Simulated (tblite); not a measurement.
# Geometry relaxation of C$_{2}$H$_{13}$BN$_{2}$Si$_{2}$

System: C$_{2}$H$_{13}$BN$_{2}$Si$_{2}$, SMILES BNCCN([SiH3])[SiH3].
Method: GFN2-xTB geometry optimisation, gas phase (tblite 0.8.0).

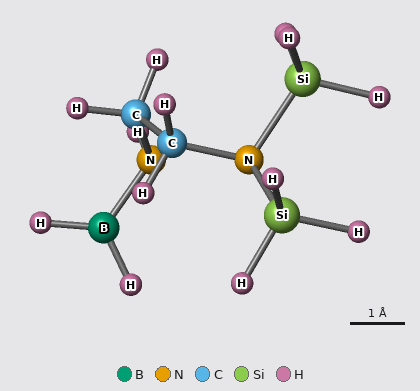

*The starting structure (ball-and-stick view, seen at a tilt).*

**The input**
```
{"job": {"xc": "GFN2-xTB", "basis": "xTB", "kind": "relax"}, "charge": 0, "multiplicity": 1}
B      2.573200    -1.211700     0.886800
N      1.728900     0.041000     1.197500
C      1.418600     0.787000    -0.008100
C      0.250400     0.146000    -0.795100
N     -0.895600    -0.150600     0.103600
Si    -1.860300     1.341100     0.428600
Si    -2.011900    -1.299300    -0.721200
H      2.159000    -2.273500     1.177000
H      3.624400    -1.109700     0.365100
H      2.329400     0.643100     1.815400
H      2.295200     0.894800    -0.677900
H      1.109500     1.820300     0.273100
H      0.640800    -0.804100    -1.216200
H     -0.039500     0.790600    -1.642700
H     -3.073500     1.002100     1.186300
H     -1.071400     2.277000     1.261600
H     -2.234000     1.994800    -0.829600
H     -3.162200    -1.591000     0.157300
H     -1.305000    -2.559200    -0.983500
H     -2.481400    -0.727900    -1.980900
```

The first line tells a small driver script what to run in tblite; the rest is the geometry in Å.

Hardware: 1 CPU thread, shared host.

Run as:
```bash
OMP_NUM_THREADS=1 python <driver script> task.json out
```

**The program's output**
```
step      E/eV     max force
  0    -583.92691    2.212
  1    -584.11302    1.496
  2    -584.20246    0.625
  3    -584.23219    0.409
  4    -584.26794    0.397
  5    -584.28616    0.460
  6    -584.32300    0.511
  7    -584.35261    0.572
  8    -584.38012    0.420
  9    -584.40075    0.364
 10    -584.43026    0.435
 11    -584.47563    0.600
 12    -584.55885    0.978
 13    -584.66843    1.345
 14    -584.84989    1.297
 15    -585.17538    1.163
 16    -585.23338    1.440
 17    -585.18826    1.790
 18    -585.36609    0.532
 19    -585.41830    0.508
 20    -585.56403    0.528
 21    -585.59634    0.475
 22    -585.64942    0.467
 23    -585.67820    0.496
 24    -585.70431    0.447
 25    -585.71834    0.284
 26    -585.73051    0.309
 27    -585.74226    0.338
 28    -585.75444    0.320
 29    -585.76602    0.255
 30    -585.77655    0.221
 31    -585.78475    0.162
 32    -585.79063    0.154
 33    -585.79458    0.124
 34    -585.79763    0.121
 35    -585.80081    0.120
 36    -585.80404    0.124
 37    -585.80690    0.114
 38    -585.80936    0.109
 39    -585.81197    0.145
 40    -585.81545    0.167
 41    -585.81989    0.201
 42    -585.82446    0.179
 43    -585.82859    0.115
 44    -585.83270    0.154
 45    -585.83764    0.214
 46    -585.84384    0.224
 47    -585.85009    0.187
 48    -585.85466    0.135
 49    -585.85766    0.147
 50    -585.86075    0.171
 51    -585.86479    0.196
 52    -585.86939    0.171
 53    -585.87369    0.147
 54    -585.87688    0.234
 55    -585.88106    0.204
 56    -585.88675    0.138
 57    -585.89205    0.160
 58    -585.89628    0.190
 59    -585.90087    0.149
 60    -585.90555    0.196
 61    -585.91028    0.189
 62    -585.91371    0.230
 63    -585.91800    0.234
 64    -585.92292    0.137
 65    -585.92933    0.138
 66    -585.93154    0.129
 67    -585.93596    0.129
 68    -585.93971    0.132
 69    -585.94333    0.161
 70    -585.94374    0.243
 71    -585.94578    0.137
 72    -585.94669    0.116
 73    -585.94750    0.061
 74    -585.94873    0.094
 75    -585.94946    0.098
 76    -585.95021    0.075
 77    -585.95081    0.049
 78    -585.95144    0.049
 79    -585.95202    0.070
 80    -585.95255    0.058
 81    -585.95308    0.068
 82    -585.95366    0.090
 83    -585.95426    0.075
 84    -585.95478    0.060
 85    -585.95516    0.045
 86    -585.95550    0.052
 87    -585.95594    0.055
 88    -585.95651    0.062
 89    -585.95710    0.063
 90    -585.95759    0.050
 91    -585.95805    0.052
 92    -585.95860    0.070
 93    -585.95925    0.080
 94    -585.95986    0.068
 95    -585.96032    0.049
 96    -585.96071    0.043
 97    -585.96111    0.053
 98    -585.96154    0.053
 99    -585.96197    0.056
100    -585.96238    0.055
101    -585.96281    0.062
102    -585.96334    0.069
103    -585.96404    0.065
104    -585.96482    0.062
105    -585.96557    0.065
106    -585.96625    0.083
107    -585.96689    0.078
108    -585.96754    0.056
109    -585.96816    0.052
110    -585.96869    0.060
111    -585.96917    0.065
112    -585.96967    0.065
113    -585.97025    0.051
114    -585.97084    0.050
115    -585.97139    0.060
116    -585.97190    0.067
117    -585.97256    0.060
118    -585.97326    0.055
119    -585.97391    0.055
120    -585.97431    0.042
121    -585.97463    0.040
122    -585.97494    0.040
123    -585.97494    0.040
124    -585.97508    0.034
125    -585.97533    0.033
126    -585.97544    0.037
127    -585.97559    0.025
128    -585.97568    0.021
129    -585.97576    0.022
130    -585.97585    0.027
131    -585.97593    0.022
132    -585.97597    0.014
133    -585.97600    0.014
134    -585.97603    0.015
135    -585.97607    0.016
136    -585.97610    0.014
137    -585.97613    0.016
138    -585.97616    0.013
139    -585.97619    0.014
140    -585.97622    0.016
141    -585.97625    0.016
142    -585.97628    0.014
143    -585.97631    0.014
144    -585.97633    0.011
145    -585.97637    0.013
146    -585.97641    0.015
147    -585.97646    0.020
148    -585.97651    0.017
149    -585.97655    0.013
150    -585.97659    0.017
151    -585.97664    0.021
152    -585.97669    0.019
153    -585.97675    0.015
154    -585.97679    0.014
155    -585.97684    0.019
156    -585.97691    0.026
157    -585.97699    0.026
158    -585.97707    0.019
159    -585.97711    0.013
160    -585.97715    0.016
161    -585.97718    0.017
162    -585.97722    0.017
163    -585.97726    0.018
164    -585.97731    0.014
165    -585.97736    0.017
166    -585.97741    0.018
167    -585.97746    0.015
168    -585.97750    0.015
169    -585.97754    0.015
170    -585.97758    0.015
171    -585.97763    0.017
172    -585.97767    0.020
173    -585.97771    0.016
174    -585.97776    0.018
175    -585.97780    0.017
176    -585.97786    0.018
177    -585.97792    0.020
178    -585.97796    0.014
179    -585.97798    0.012
180    -585.97800    0.009
181    -585.97801    0.009
182    -585.97803    0.009
183    -585.97804    0.009
184    -585.97805    0.011
185    -585.97806    0.009
186    -585.97808    0.007
187    -585.97809    0.007
188    -585.97809    0.006
189    -585.97810    0.006
190    -585.97811    0.008
191    -585.97812    0.009
192    -585.97814    0.009
193    -585.97815    0.006
194    -585.97815    0.006
195    -585.97816    0.006
196    -585.97817    0.006
197    -585.97817    0.008
198    -585.97819    0.008
199    -585.97820    0.008
200    -585.97821    0.007
201    -585.97821    0.008
202    -585.97822    0.008
203    -585.97824    0.009
204    -585.97825    0.008
205    -585.97826    0.009
206    -585.97827    0.010
207    -585.97829    0.013
208    -585.97832    0.016
209    -585.97835    0.016
210    -585.97839    0.016
211    -585.97842    0.016
212    -585.97847    0.017
213    -585.97852    0.017
214    -585.97856    0.012
215    -585.97859    0.013
216    -585.97861    0.014
217    -585.97864    0.016
218    -585.97868    0.013
219    -585.97871    0.013
220    -585.97874    0.015
221    -585.97877    0.017
222    -585.97881    0.017
223    -585.97885    0.013
224    -585.97888    0.012
225    -585.97891    0.013
226    -585.97894    0.016
227    -585.97898    0.011
228    -585.97901    0.009
229    -585.97903    0.014
230    -585.97904    0.020
231    -585.97906    0.015
232    -585.97911    0.010
233    -585.97913    0.014
234    -585.97915    0.014
235    -585.97917    0.012
236    -585.97919    0.011
237    -585.97922    0.011
238    -585.97924    0.012
239    -585.97926    0.011
240    -585.97927    0.010
241    -585.97929    0.007
242    -585.97932    0.008
243    -585.97933    0.009
244    -585.97936    0.010
245    -585.97939    0.009
246    -585.97944    0.012
247    -585.97950    0.014
248    -585.97954    0.024
249    -585.97955    0.027
250    -585.97963    0.017
251    -585.97968    0.017
252    -585.97976    0.020
253    -585.97982    0.018
254    -585.97990    0.014
255    -585.97996    0.011
256    -585.98001    0.011
257    -585.98003    0.017
258    -585.98005    0.019
259    -585.98007    0.011
260    -585.98009    0.010
261    -585.98014    0.008
262    -585.98016    0.009
263    -585.98019    0.014
264    -585.98021    0.014
265    -585.98023    0.011
266    -585.98025    0.009
267    -585.98026    0.008
268    -585.98028    0.015
269    -585.98031    0.021
270    -585.98034    0.020
271    -585.98037    0.017
272    -585.98040    0.016
273    -585.98045    0.017
274    -585.98042    0.042
275    -585.98053    0.015
276    -585.98057    0.013
277    -585.98059    0.060
278    -585.98071    0.013
279    -585.98076    0.015
280    -585.97969    0.139
281    -585.98086    0.014
282    -585.98093    0.014
283    -585.98061    0.120
284    -585.98111    0.017
285    -585.98119    0.024
286    -585.98116    0.096
287    -585.98140    0.032
288    -585.98149    0.034
289    -585.98142    0.117
290    -585.98192    0.017
291    -585.98208    0.018
292    -585.98081    0.166
293    -585.98233    0.017
294    -585.98248    0.017
295    -585.97909    0.233
296    -585.98265    0.015
297    -585.98278    0.015
298    -585.97962    0.224
299    -585.98296    0.013
300    -585.98310    0.013
301    -585.97958    0.231
302    -585.98326    0.013
303    -585.98338    0.014
304    -585.97982    0.235
305    -585.98354    0.014
306    -585.98366    0.013
307    -585.98017    0.234
308    -585.98384    0.014
309    -585.98397    0.016
310    -585.98055    0.235
311    -585.98417    0.016
312    -585.98432    0.019
313    -585.98180    0.210
314    -585.98455    0.017
315    -585.98471    0.021
316    -585.98389    0.149
317    -585.98500    0.021
318    -585.98515    0.025
319    -585.98522    0.088
320    -585.98549    0.031
321    -585.98561    0.029
322    -585.98604    0.038
323    -585.98620    0.015
324    -585.98631    0.020
325    -585.98638    0.019
326    -585.98645    0.019
327    -585.98655    0.019
328    -585.98662    0.016
329    -585.98669    0.016
330    -585.98673    0.015
331    -585.98677    0.014
332    -585.98681    0.012
333    -585.98689    0.010
334    -585.98694    0.013
335    -585.98699    0.014
336    -585.98703    0.012
337    -585.98706    0.010
338    -585.98710    0.013
339    -585.98715    0.013
340    -585.98720    0.019
341    -585.98723    0.016
342    -585.98727    0.014
343    -585.98736    0.014
344    -585.98748    0.018
345    -585.98759    0.022
346    -585.98769    0.020
347    -585.98778    0.018
348    -585.98787    0.022
349    -585.98797    0.021
350    -585.98806    0.018
351    -585.98815    0.019
352    -585.98822    0.017
353    -585.98831    0.019
354    -585.98841    0.019
355    -585.98849    0.018
356    -585.98856    0.021
357    -585.98865    0.023
358    -585.98875    0.022
359    -585.98887    0.025
360    -585.98900    0.030
361    -585.98914    0.026
362    -585.98925    0.020
363    -585.98936    0.021
364    -585.98944    0.020
365    -585.98953    0.021
366    -585.98962    0.019
367    -585.98971    0.020
368    -585.98980    0.021
369    -585.98990    0.021
370    -585.98997    0.017
371    -585.99003    0.016
372    -585.99006    0.016
373    -585.99009    0.015
374    -585.99013    0.012
375    -585.99015    0.008
376    -585.99016    0.007
377    -585.99016    0.007
378    -585.99017    0.006
379    -585.99018    0.007
380    -585.99019    0.007
381    -585.99020    0.006
382    -585.99020    0.006
383    -585.99021    0.004
384    -585.99021    0.004
385    -585.99021    0.006
386    -585.99022    0.004
387    -585.99022    0.004
```

**Trajectory as extended XYZ (Å, eV, eV/Å), 5 of the 12 frames kept, from step=0 to step=387**
```
20
Properties=species:S:1:pos:R:3:forces:R:3 step=0 energy=-583.92691
B     2.5732   -1.2117    0.8868   -1.0260   0.9860   0.4450
N     1.7289    0.0410    1.1975    1.7580  -0.9260   0.1750
C     1.4186    0.7870   -0.0081   -0.4250   0.9430  -0.1090
C     0.2504    0.1460   -0.7951    0.2940  -0.6150   0.7720
N    -0.8956   -0.1506    0.1036   -1.2160   0.7300  -1.6980
Si   -1.8603    1.3411    0.4286    0.6900  -0.5410   0.6610
Si   -2.0119   -1.2993   -0.7212    0.5160   0.0330   0.8970
H     2.1590   -2.2735    1.1770    0.0370   0.2320   0.0390
H     3.6244   -1.1097    0.3651   -0.0950   0.0890  -0.0570
H     2.3294    0.6431    1.8154   -0.7850  -0.6270  -0.6600
H     2.2952    0.8948   -0.6779   -0.1530  -0.0730  -0.1290
H     1.1095    1.8203    0.2731    0.1110  -0.5230  -0.0330
H     0.6408   -0.8041   -1.2162   -0.3040   0.2850   0.2030
H    -0.0395    0.7906   -1.6427    0.1690  -0.0850   0.2520
H    -3.0735    1.0021    1.1863    0.2050  -0.0670  -0.1550
H    -1.0714    2.2770    1.2616   -0.0830  -0.2340  -0.2480
H    -2.2340    1.9948   -0.8296    0.0050   0.0750  -0.0410
H    -3.1622   -1.5910    0.1573    0.2920   0.1670  -0.1440
H    -1.3050   -2.5592   -0.9835    0.0910   0.1840   0.0130
H    -2.4814   -0.7279   -1.9809   -0.0800  -0.0330  -0.1820
20
Properties=species:S:1:pos:R:3:forces:R:3 step=105 energy=-585.96557
B     2.5384   -1.1942    0.9517   -0.0180   0.0010   0.0170
N     1.4689   -0.3524    0.7594    0.0440   0.0480   0.0010
C     1.3338    0.7064   -0.2085    0.0170  -0.0100  -0.0170
C     0.1376    0.4563   -1.1394   -0.0160  -0.0100   0.0280
N    -1.0828    0.2074   -0.3989   -0.0440   0.0010  -0.0030
Si   -1.7248    1.5463    0.4992   -0.0150   0.0230  -0.0220
Si   -1.7157   -1.4093   -0.4752   -0.0290  -0.0020  -0.0370
H     2.4581   -2.0177    1.7814    0.0360  -0.0090  -0.0130
H     3.4963   -1.0502    0.2925    0.0270  -0.0310   0.0020
H     0.6236   -0.4529    1.3035   -0.0200   0.0070  -0.0010
H     2.2502    0.7665   -0.7972    0.0160  -0.0250  -0.0340
H     1.1915    1.6697    0.3005   -0.0300  -0.0360   0.0050
H     0.3525   -0.4078   -1.7716    0.0310   0.0030  -0.0040
H     0.0098    1.3291   -1.7898    0.0070   0.0060  -0.0030
H    -3.0673    1.1721    0.9201   -0.0110  -0.0110   0.0000
H    -0.8904    1.8549    1.6702   -0.0290   0.0030   0.0400
H    -1.7250    2.7057   -0.3989   -0.0010   0.0130   0.0040
H    -2.7538   -1.5021    0.5447   -0.0040   0.0190   0.0000
H    -0.6453   -2.3769   -0.2252    0.0330   0.0010   0.0140
H    -2.2607   -1.6403   -1.8215    0.0070   0.0100   0.0220
20
Properties=species:S:1:pos:R:3:forces:R:3 step=211 energy=-585.97842
B     2.5788   -1.2174    0.8418    0.0040  -0.0100  -0.0050
N     1.5140   -0.3513    0.7508    0.0030  -0.0100  -0.0080
C     1.3194    0.7169   -0.1964    0.0060   0.0040   0.0050
C     0.1266    0.4500   -1.1263    0.0020  -0.0050  -0.0020
N    -1.1089    0.2239   -0.4041   -0.0030  -0.0010  -0.0020
Si   -1.7704    1.5603    0.4849   -0.0010   0.0010   0.0030
Si   -1.7023   -1.4089   -0.4009    0.0030  -0.0040   0.0070
H     2.5564   -2.0581    1.6575    0.0010   0.0040   0.0050
H     3.4862   -1.0860    0.1109   -0.0030   0.0030   0.0020
H     0.7100   -0.4509    1.3548    0.0010   0.0060  -0.0060
H     2.2246    0.8237   -0.7972    0.0070  -0.0060  -0.0020
H     1.1385    1.6587    0.3379   -0.0070   0.0130   0.0050
H     0.3492   -0.4266   -1.7387    0.0050  -0.0090  -0.0040
H     0.0136    1.3102   -1.7964   -0.0040   0.0060   0.0110
H    -3.2043    1.3288    0.6088   -0.0020  -0.0060   0.0030
H    -1.1643    1.6849    1.8211   -0.0020  -0.0020   0.0000
H    -1.4756    2.7672   -0.2912    0.0000   0.0100  -0.0040
H    -2.8673   -1.4196    0.4762   -0.0030   0.0070  -0.0040
H    -0.6733   -2.3347    0.0850   -0.0050   0.0070  -0.0050
H    -2.0561   -1.7605   -1.7816    0.0000  -0.0070   0.0010
20
Properties=species:S:1:pos:R:3:forces:R:3 step=281 energy=-585.98086
B     2.5728   -1.2535    0.7466    0.0020  -0.0040  -0.0040
N     1.5169   -0.3727    0.6979    0.0070   0.0030   0.0090
C     1.3133    0.7230   -0.2154    0.0080   0.0000   0.0060
C     0.1081    0.4929   -1.1406    0.0070   0.0000   0.0010
N    -1.1283    0.2439   -0.4289   -0.0020   0.0010  -0.0030
Si   -1.7709    1.5483    0.5208    0.0010   0.0060   0.0010
Si   -1.6831   -1.4000   -0.3368    0.0030  -0.0060   0.0070
H     2.5598   -2.1059    1.5504    0.0010   0.0010  -0.0030
H     3.4650   -1.1192   -0.0016   -0.0030   0.0020  -0.0060
H     0.7348   -0.4708    1.3295   -0.0070   0.0080  -0.0090
H     2.2104    0.8419   -0.8264    0.0050  -0.0060   0.0000
H     1.1476    1.6508    0.3481   -0.0090  -0.0010   0.0040
H     0.3253   -0.3588   -1.7892   -0.0010   0.0010  -0.0050
H    -0.0083    1.3824   -1.7704   -0.0020  -0.0020  -0.0020
H    -3.1972    1.2922    0.6768    0.0020   0.0030   0.0040
H    -1.1293    1.6368    1.8431   -0.0100   0.0040   0.0080
H    -1.5041    2.7812   -0.2236    0.0000  -0.0030  -0.0060
H    -3.0925   -1.3282    0.0347    0.0020   0.0010  -0.0010
H    -0.9429   -2.1958    0.6519   -0.0100  -0.0070  -0.0070
H    -1.5024   -1.9779   -1.6701    0.0040   0.0000   0.0050
20
Properties=species:S:1:pos:R:3:forces:R:3 step=387 energy=-585.99022
B     2.6051   -1.3840    0.4730    0.0020  -0.0030  -0.0020
N     1.5681   -0.4919    0.6247    0.0020  -0.0030   0.0010
C     1.3209    0.7098   -0.1314    0.0010  -0.0010   0.0030
C     0.1209    0.5587   -1.0801   -0.0020   0.0010   0.0000
N    -1.1262    0.2916   -0.3963   -0.0030   0.0000  -0.0010
Si   -1.8840    1.6116    0.4389    0.0000  -0.0010   0.0010
Si   -1.6252   -1.3541   -0.1438   -0.0010  -0.0020  -0.0020
H     2.6313   -2.3409    1.1479    0.0000   0.0010   0.0030
H     3.4462   -1.1534   -0.3104    0.0010   0.0030   0.0000
H     0.8253   -0.6738    1.2840   -0.0010  -0.0010  -0.0020
H     2.2097    0.9377   -0.7235    0.0000   0.0010   0.0010
H     1.1237    1.5480    0.5490   -0.0020   0.0010   0.0000
H     0.3318   -0.2568   -1.7759    0.0000  -0.0010   0.0000
H     0.0238    1.4846   -1.6561   -0.0010   0.0020  -0.0020
H    -3.3073    1.3002    0.5084    0.0030   0.0020   0.0010
H    -1.3514    1.7917    1.7990    0.0010   0.0010  -0.0020
H    -1.6087    2.8135   -0.3501   -0.0010  -0.0020   0.0010
H    -3.0594   -1.4112   -0.4279    0.0030   0.0010   0.0010
H    -1.3952   -1.7947    1.2403    0.0000   0.0020  -0.0020
H    -0.8546   -2.1761   -1.0728   -0.0020  -0.0010   0.0020
```

**Results in brief**

| quantity | value |
| --- | --- |
| outcome | converged |
| total energy | −585.9902 eV |
| wall time | 2.2 s |
| peak memory | 0.23 GiB |

Hardware used: one thread of Intel Xeon 6975P-C. The machine was shared with other jobs.
